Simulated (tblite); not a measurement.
**Geometry relaxation of C₄H₁₀BFSi**

System: C₄H₁₀BFSi, SMILES C=CC[SiH2]CBF.
Method: GFN2-xTB geometry optimisation, gas phase (tblite 0.8.0).

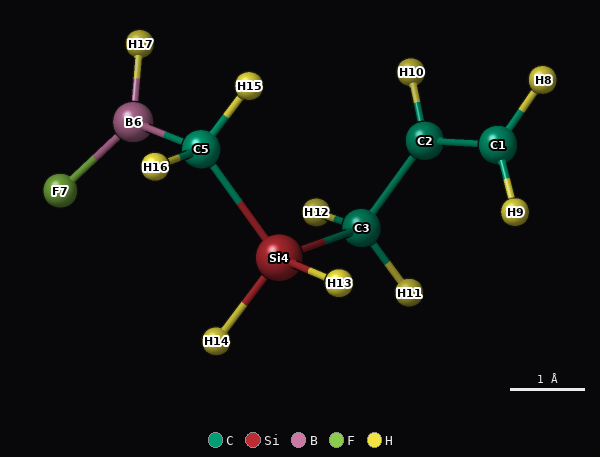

The input geometry (ball-and-stick view, seen at a tilt; atoms are numbered from 1 in the order of the input).

### Input
```
{"job": {"xc": "GFN2-xTB", "basis": "xTB", "kind": "relax"}, "charge": 0, "multiplicity": 1}
C     -2.591500     0.291500     0.373300
C     -1.511800    -0.251800     0.901000
C     -0.629300    -1.209700     0.141100
Si     0.344800    -0.295100    -1.188500
C      1.378200     1.051400    -0.402200
B      2.425600     0.433400     0.604200
F      3.455000    -0.467200     0.131600
H     -3.209100     0.970400     0.968500
H     -2.882400     0.077100    -0.649700
H     -1.260900    -0.038200     1.948900
H     -1.262500    -1.997400    -0.337600
H      0.073900    -1.697000     0.833300
H     -0.585700     0.295600    -2.143200
H      1.226400    -1.257800    -1.877400
H      0.709500     1.766400     0.131100
H      1.917000     1.602500    -1.196100
H      2.395800     0.737900     1.751900
```

The first line tells a small driver script what to run in tblite; the rest is the geometry in Å.

Run on 1 CPU thread, shared host.

Launch command:
```bash
OMP_NUM_THREADS=1 python <driver script> task.json out
```

### What the program printed
```
step      E/eV     max force
  0    -580.90582    3.236
  1    -581.13613    1.909
  2    -581.19422    2.088
  3    -581.23580    0.579
  4    -581.25020    0.355
  5    -581.26256    0.381
  6    -581.26763    0.284
  7    -581.27288    0.179
  8    -581.27578    0.161
  9    -581.27816    0.141
 10    -581.28022    0.140
 11    -581.28224    0.123
 12    -581.28406    0.105
 13    -581.28573    0.117
 14    -581.28718    0.092
 15    -581.28839    0.106
 16    -581.28949    0.083
 17    -581.29074    0.107
 18    -581.29236    0.130
 19    -581.29421    0.138
 20    -581.29601    0.142
 21    -581.29774    0.108
 22    -581.29961    0.109
 23    -581.30185    0.134
 24    -581.30456    0.180
 25    -581.30759    0.185
 26    -581.31078    0.168
 27    -581.31415    0.171
 28    -581.31755    0.181
 29    -581.32037    0.158
 30    -581.32229    0.111
 31    -581.32305    0.169
 32    -581.32413    0.112
 33    -581.32487    0.070
 34    -581.32623    0.069
 35    -581.32675    0.075
 36    -581.32790    0.076
 37    -581.32873    0.075
 38    -581.32986    0.086
 39    -581.33092    0.100
 40    -581.33171    0.073
 41    -581.33220    0.066
 42    -581.33260    0.073
 43    -581.33309    0.070
 44    -581.33415    0.077
 45    -581.33503    0.086
 46    -581.33586    0.080
 47    -581.33669    0.064
 48    -581.33755    0.070
 49    -581.33832    0.062
 50    -581.33888    0.059
 51    -581.33934    0.048
 52    -581.33985    0.056
 53    -581.34046    0.060
 54    -581.34105    0.058
 55    -581.34152    0.044
 56    -581.34185    0.063
 57    -581.34215    0.056
 58    -581.34244    0.046
 59    -581.34291    0.039
 60    -581.34313    0.042
 61    -581.34360    0.050
 62    -581.34400    0.046
 63    -581.34440    0.047
 64    -581.34472    0.058
 65    -581.34508    0.058
 66    -581.34550    0.049
 67    -581.34594    0.044
 68    -581.34628    0.055
 69    -581.34651    0.054
 70    -581.34669    0.045
 71    -581.34690    0.027
 72    -581.34707    0.027
 73    -581.34720    0.032
 74    -581.34729    0.025
 75    -581.34738    0.024
 76    -581.34750    0.024
 77    -581.34760    0.025
 78    -581.34769    0.022
 79    -581.34775    0.019
 80    -581.34779    0.015
 81    -581.34784    0.013
 82    -581.34788    0.013
 83    -581.34792    0.013
 84    -581.34796    0.015
 85    -581.34802    0.018
 86    -581.34811    0.024
 87    -581.34822    0.023
 88    -581.34833    0.021
 89    -581.34841    0.021
 90    -581.34848    0.025
 91    -581.34861    0.031
 92    -581.34882    0.032
 93    -581.34906    0.045
 94    -581.34927    0.048
 95    -581.34940    0.037
 96    -581.34951    0.023
 97    -581.34961    0.022
 98    -581.34971    0.020
 99    -581.34978    0.019
100    -581.34981    0.014
101    -581.34985    0.013
102    -581.34989    0.014
103    -581.34992    0.016
104    -581.34994    0.012
105    -581.34997    0.011
106    -581.34999    0.011
107    -581.35001    0.014
108    -581.35004    0.017
109    -581.35006    0.013
110    -581.35008    0.011
111    -581.35011    0.016
112    -581.35014    0.019
113    -581.35018    0.018
114    -581.35023    0.016
115    -581.35028    0.022
116    -581.35034    0.021
117    -581.35041    0.021
118    -581.35049    0.025
119    -581.35058    0.023
120    -581.35066    0.023
121    -581.35073    0.020
122    -581.35079    0.016
123    -581.35082    0.012
124    -581.35085    0.013
125    -581.35087    0.012
126    -581.35088    0.011
127    -581.35089    0.007
128    -581.35091    0.008
129    -581.35092    0.009
130    -581.35093    0.010
131    -581.35095    0.011
132    -581.35097    0.010
133    -581.35098    0.011
134    -581.35100    0.015
135    -581.35103    0.020
136    -581.35106    0.018
137    -581.35108    0.010
138    -581.35110    0.010
139    -581.35112    0.011
140    -581.35113    0.011
141    -581.35114    0.007
142    -581.35114    0.005
143    -581.35115    0.007
144    -581.35116    0.010
145    -581.35116    0.009
146    -581.35117    0.005
147    -581.35117    0.003
```

### Trajectory as extended XYZ (Å, eV, eV/Å), 6 of the 12 frames kept, from step=0 to step=147
```
17
Properties=species:S:1:pos:R:3:forces:R:3 step=0 energy=-580.90582
C    -2.5915    0.2915    0.3733   -0.3630   0.3710   0.2120
C    -1.5118   -0.2518    0.9010    0.1950  -0.4280   0.2600
C    -0.6293   -1.2097    0.1411   -0.5400  -0.4500   0.5020
Si    0.3448   -0.2951   -1.1885    0.0410  -0.6530  -0.7960
C     1.3782    1.0514   -0.4022    0.8750   0.8240   0.7550
B     2.4256    0.4334    0.6042    1.4180  -0.9980  -0.8960
F     3.4550   -0.4672    0.1316   -2.2890   2.0130   1.0860
H    -3.2091    0.9704    0.9685    0.1730  -0.3150  -0.4780
H    -2.8824    0.0771   -0.6497   -0.0370   0.1440   0.3040
H    -1.2609   -0.0382    1.9489    0.0650  -0.0970  -0.5550
H    -1.2625   -1.9974   -0.3376    0.5060   0.5430   0.4200
H     0.0739   -1.6970    0.8333   -0.3140   0.0140  -0.2100
H    -0.5857    0.2956   -2.1432   -0.1000   0.1390  -0.1580
H     1.2264   -1.2578   -1.8774   -0.1020   0.0800   0.0180
H     0.7095    1.7664    0.1311    0.5390  -0.4010  -0.4560
H     1.9170    1.6025   -1.1961   -0.3930  -0.2920   0.3160
H     2.3958    0.7379    1.7519    0.3240  -0.4960  -0.3240
17
Properties=species:S:1:pos:R:3:forces:R:3 step=26 energy=-581.31078
C    -2.6377    0.2648    0.4211   -0.0170   0.0100  -0.0220
C    -1.5199   -0.2631    0.8911   -0.0430   0.0920  -0.0160
C    -0.6629   -1.2280    0.1382   -0.1090   0.0200   0.0880
Si    0.3726   -0.3124   -1.1910   -0.0710  -0.0870   0.1250
C     1.4410    1.0667   -0.3995    0.0170   0.0200  -0.0020
B     2.4386    0.4654    0.6247   -0.0130   0.0750   0.0160
F     3.5057   -0.1592    0.1514    0.0270  -0.0200   0.1040
H    -3.2143    0.9860    0.9754    0.0160  -0.0430   0.0480
H    -3.0283   -0.0011   -0.5475    0.0230  -0.0420  -0.0100
H    -1.1653    0.0410    1.8682    0.0700  -0.0270  -0.0440
H    -1.2934   -1.9681   -0.3555   -0.0050   0.0410  -0.0700
H    -0.0230   -1.7743    0.8323    0.0560   0.0660  -0.0490
H    -0.5259    0.3556   -2.1434    0.0020  -0.0450  -0.0140
H     1.2258   -1.2981   -1.8586    0.0250  -0.0260  -0.0720
H     0.7789    1.8200    0.0185   -0.0140  -0.0010   0.0340
H     1.9768    1.5165   -1.2332    0.0090   0.0350  -0.0250
H     2.3242    0.5002    1.7981    0.0280  -0.0680  -0.0880
17
Properties=species:S:1:pos:R:3:forces:R:3 step=53 energy=-581.34046
C    -2.7149    0.2213    0.5155    0.0540   0.0160  -0.0220
C    -1.4956   -0.1691    0.8461   -0.0140  -0.0200  -0.0050
C    -0.6981   -1.1718    0.0828   -0.0090  -0.0080   0.0150
Si    0.4148   -0.3383   -1.2323    0.0030   0.0270   0.0530
C     1.4829    1.0309   -0.4166   -0.0070   0.0260  -0.0080
B     2.4426    0.4467    0.6539    0.0200  -0.0020  -0.0250
F     3.6590    0.0726    0.2910   -0.0090  -0.0230  -0.0010
H    -3.2546    0.9621    1.0819    0.0120  -0.0360  -0.0130
H    -3.2170   -0.1849   -0.3488   -0.0080   0.0050   0.0500
H    -1.0039    0.2559    1.7123   -0.0020   0.0160  -0.0370
H    -1.3683   -1.8703   -0.4185    0.0070   0.0020  -0.0080
H    -0.0726   -1.7452    0.7677   -0.0200  -0.0070   0.0100
H    -0.4343    0.3189   -2.2329   -0.0170   0.0120  -0.0360
H     1.2560   -1.3559   -1.8709    0.0160  -0.0220  -0.0090
H     0.7861    1.7576   -0.0032    0.0120   0.0060   0.0080
H     2.0351    1.5124   -1.2223   -0.0160   0.0050   0.0020
H     2.1756    0.2689    1.7843   -0.0210   0.0030   0.0270
17
Properties=species:S:1:pos:R:3:forces:R:3 step=93 energy=-581.34906
C    -2.7424    0.1723    0.5812    0.0100  -0.0030  -0.0150
C    -1.4762   -0.1331    0.8046   -0.0180   0.0200   0.0080
C    -0.7051   -1.1490    0.0358   -0.0090  -0.0010   0.0190
Si    0.4472   -0.3227   -1.2490   -0.0070  -0.0100  -0.0260
C     1.4934    1.0518   -0.4116    0.0230   0.0090   0.0040
B     2.4140    0.4381    0.6766   -0.0260  -0.0350   0.0110
F     3.5845   -0.0652    0.3192    0.0010   0.0080   0.0080
H    -3.2614    0.9273    1.1471    0.0130  -0.0140   0.0010
H    -3.3138   -0.3293   -0.1837    0.0000   0.0090   0.0190
H    -0.9187    0.3847    1.5750   -0.0100  -0.0030  -0.0090
H    -1.3923   -1.8245   -0.4730    0.0090  -0.0030  -0.0260
H    -0.1035   -1.7456    0.7227    0.0150  -0.0050   0.0130
H    -0.3634    0.3155   -2.2965    0.0030   0.0110   0.0150
H     1.3140   -1.3457   -1.8484   -0.0060   0.0040   0.0100
H     0.8058    1.7970   -0.0180   -0.0110  -0.0080  -0.0030
H     2.0730    1.5162   -1.2068    0.0060   0.0100  -0.0240
H     2.1379    0.3242    1.8150    0.0090   0.0130  -0.0020
17
Properties=species:S:1:pos:R:3:forces:R:3 step=120 energy=-581.35066
C    -2.7555    0.1353    0.6169   -0.0070   0.0000  -0.0060
C    -1.4732   -0.1283    0.7938    0.0040   0.0050  -0.0050
C    -0.6990   -1.1362    0.0170   -0.0010   0.0060   0.0040
Si    0.4485   -0.3031   -1.2694   -0.0160  -0.0080   0.0150
C     1.5284    1.0479   -0.4348   -0.0090  -0.0030  -0.0100
B     2.3875    0.4370    0.7037   -0.0040   0.0030  -0.0050
F     3.5373   -0.1435    0.4016    0.0120  -0.0080   0.0010
H    -3.2717    0.8819    1.1957    0.0030   0.0060  -0.0030
H    -3.3456   -0.3930   -0.1144    0.0030  -0.0080   0.0030
H    -0.9047    0.4222    1.5325    0.0070  -0.0150   0.0020
H    -1.3833   -1.8136   -0.4951    0.0120   0.0100   0.0050
H    -0.0933   -1.7325    0.7022    0.0050   0.0090  -0.0130
H    -0.3673    0.3668   -2.2916   -0.0070   0.0070  -0.0050
H     1.2913   -1.3290   -1.8953    0.0060  -0.0060   0.0060
H     0.8585    1.8305   -0.0858   -0.0010   0.0060  -0.0030
H     2.1489    1.4637   -1.2269    0.0010   0.0030   0.0000
H     2.0860    0.4058    1.8400   -0.0070  -0.0070   0.0130
17
Properties=species:S:1:pos:R:3:forces:R:3 step=147 energy=-581.35117
C    -2.7480    0.1301    0.6206    0.0000  -0.0010   0.0020
C    -1.4640   -0.1262    0.7967    0.0010   0.0000  -0.0010
C    -0.6867   -1.1312    0.0202   -0.0010  -0.0010  -0.0010
Si    0.4419   -0.2936   -1.2781   -0.0010  -0.0010   0.0020
C     1.5322    1.0498   -0.4449   -0.0010   0.0000  -0.0020
B     2.3642    0.4291    0.7089    0.0000  -0.0010  -0.0010
F     3.5127   -0.1652    0.4284    0.0000   0.0000   0.0010
H    -3.2672    0.8774    1.1957    0.0000   0.0020   0.0010
H    -3.3357   -0.4066   -0.1064    0.0000   0.0000  -0.0010
H    -0.8952    0.4273    1.5326   -0.0010   0.0010   0.0020
H    -1.3674   -1.8184   -0.4822    0.0000  -0.0010   0.0010
H    -0.0666   -1.7162    0.7019   -0.0010   0.0010  -0.0020
H    -0.3837    0.3818   -2.2890   -0.0010   0.0010  -0.0010
H     1.2790   -1.3193   -1.9122    0.0030   0.0000  -0.0010
H     0.8701    1.8450   -0.1097   -0.0010   0.0010   0.0010
H     2.1686    1.4512   -1.2316    0.0020   0.0000  -0.0010
H     2.0390    0.3970    1.8392    0.0000   0.0000   0.0000
```

### Results in brief

| quantity | value |
| --- | --- |
| outcome | converged |
| total energy | −581.3512 eV |
| wall time | 0.96 s |
| peak memory | 0.18 GiB |

Hardware used: one thread of Arm Neoverse V1. The machine was shared with other jobs.
